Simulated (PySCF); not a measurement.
# UHF/cc-pVDZ (density fitting with cc-pvdz-jkfit) run of C4H6N (SMILES [N]=CC1CC1)

Aim: the vertical ionisation energy of C4H6N at UHF/cc-pVDZ (density fitting with cc-pvdz-jkfit), from 2 runs. The job is set up through a Python script.

The calculation is run with PySCF 2.14.0.

2 further runs of the same task are left out: 2 set aside as unsound or not needed.

### Step 1. The molecule

The species is C4H6N (11 atoms), meant as a doublet with charge 0. As SMILES, `[N]=CC1CC1`. The coordinates come from a GFN2-xTB relaxation. This is one conformer, not always the lowest.

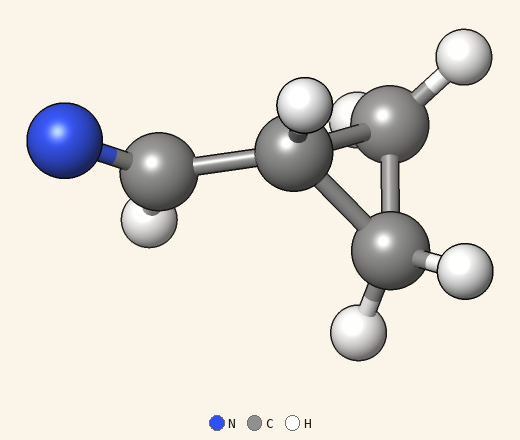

Viewed from a chosen angle; nitrogen blue, carbon grey, hydrogen white.

### Step 2. A single-point energy at UHF/cc-pVDZ (density fitting with cc-pvdz-jkfit)

input.py

```python
from pyscf import gto, scf

mol = gto.M(
    atom='''
N     -1.487196     4.167867     2.565568
C     -1.248599     2.556988     0.926079
C      0.352094     0.254962     1.028635
C     -0.553255    -2.115057    -0.257475
C      1.600050    -0.664428    -1.356464
H     -2.283262     2.719656    -0.873564
H      1.376288     0.068521     2.788404
H     -0.175272    -3.890341     0.672270
H     -2.351537    -2.063165    -1.220725
H      3.486091    -1.423172    -1.196650
H      1.284598     0.388150    -3.076096
''',
    unit='bohr',
    verbose=3,
    spin=1,
    basis='cc-pvdz',
    max_memory=1860,
    charge=0,
)

hf = scf.UHF(mol)
hf = hf.density_fit(auxbasis='cc-pvdz-jkfit')
hf.conv_tol = 1e-10
hf.kernel()
if not hf.converged:
    hf = hf.newton().run(hf.mo_coeff, hf.mo_occ)

e_tot = hf.e_tot
print('Final energy', e_tot)
```

Run with:

```
$ OMP_NUM_THREADS=1 python input.py
```

Output:

```text
converged SCF energy = -209.356667978795  <S^2> = 0.87530292  2S+1 = 2.1216059
Final energy -209.35666797879483
```

Wall time 3.3 s (1 thread of Arm Neoverse V1, shared host); peak memory 0.15 GiB.

### Step 3. The singlet cation, same level

geometry.xyz

```xyz
11

N     -0.786990     2.205540     1.357640
C     -0.660730     1.353100     0.490060
C      0.186320     0.134920     0.544330
C     -0.292770    -1.119240    -0.136250
C      0.846710    -0.351600    -0.717810
H     -1.208250     1.439180    -0.462270
H      0.728300     0.036260     1.475560
H     -0.092750    -2.058680     0.355750
H     -1.244380    -1.091780    -0.645980
H      1.844760    -0.753110    -0.633240
H      0.679780     0.205400    -1.627800
```

run.py

```python
from pyscf import gto, scf

mol = gto.M(
    atom='geometry.xyz',
    basis='cc-pvdz',
    verbose=3,
    max_memory=1860,
    spin=0,
    charge=1,
)

hf = scf.RHF(mol)
hf = hf.density_fit(auxbasis='cc-pvdz-jkfit')
hf.conv_tol = 1e-10
hf.kernel()
if not hf.converged:
    hf = hf.newton().run(hf.mo_coeff, hf.mo_occ)

e_tot = hf.e_tot
print('Final energy', e_tot)
```

Run with:

```
$ OMP_NUM_THREADS=1 python run.py
```

Output:

```text
converged SCF energy = -209.01428460757
Final energy -209.01428460756964
```

Run time: 1.6 s. Hardware: 1 thread of Arm Neoverse V1, shared host; peak memory 0.14 GiB.

### Step 4. Summary of results

Level: UHF/cc-pVDZ (density fitting with cc-pvdz-jkfit).

| quantity | value |
| --- | --- |
| doublet C4H6N: total energy | -209.35667 Eh |
| doublet C4H6N: dipole moment | 3.02 D |
| doublet C4H6N: HOMO energy (highest over α and β) | -10.54 eV |
| doublet C4H6N: LUMO energy (lowest over α and β) | 3.53 eV |
| doublet C4H6N: ⟨S²⟩ | 0.875 |
| singlet cation: total energy | -209.01428 Eh |
| singlet cation: HOMO energy | -17.59 eV |
| singlet cation: LUMO energy | -6.79 eV |
| singlet cation: HOMO–LUMO gap | 10.80 eV |
| vertical ionisation energy (to the singlet cation) | 9.317 eV |

Removing an electron at fixed nuclei costs 9.32 eV (899 kJ/mol). Only the singlet of the ionised species was computed; a triplet could lie lower. ⟨S²⟩ (doublet C4H6N) is 0.88 where a pure doublet has 0.75: the reference is spin-contaminated. Mulliken charges (doublet C4H6N) run from -0.17 on C3 to +0.11 on C2. Mulliken charges (singlet cation) run from -0.23 on C3 to +0.24 on C2.
